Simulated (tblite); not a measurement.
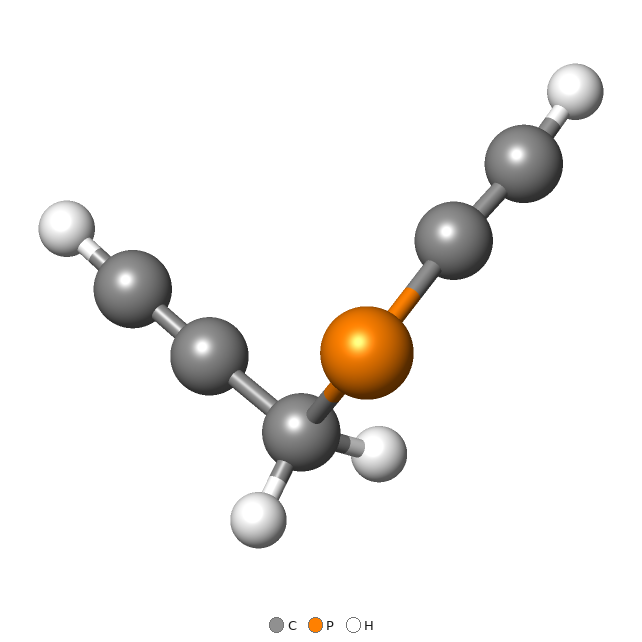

(Drawn from a calculation with tblite.)

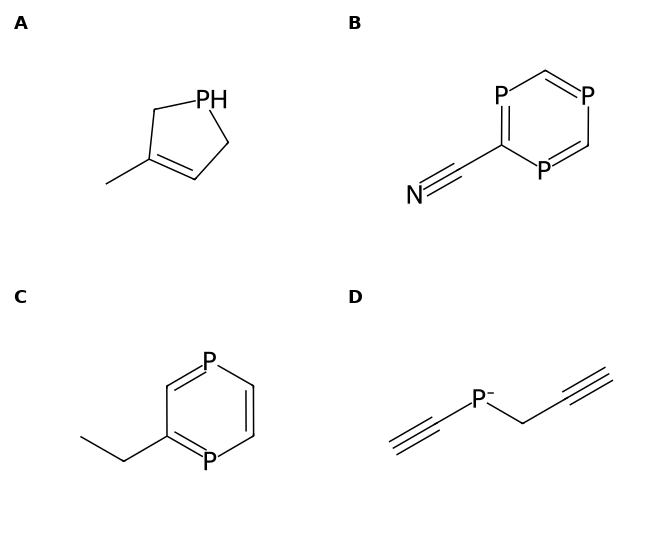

Which structural formula matches the 3D model?

Answer. D, `C#CC[P-]C#C`.

Time and hardware: 4 timed runs behind this (inputs of 10 to 16 atoms) took 0.16 to 0.49 s of wall time each, on one thread of Arm Neoverse V1 or Arm Neoverse V2. The hosts were shared with other jobs.
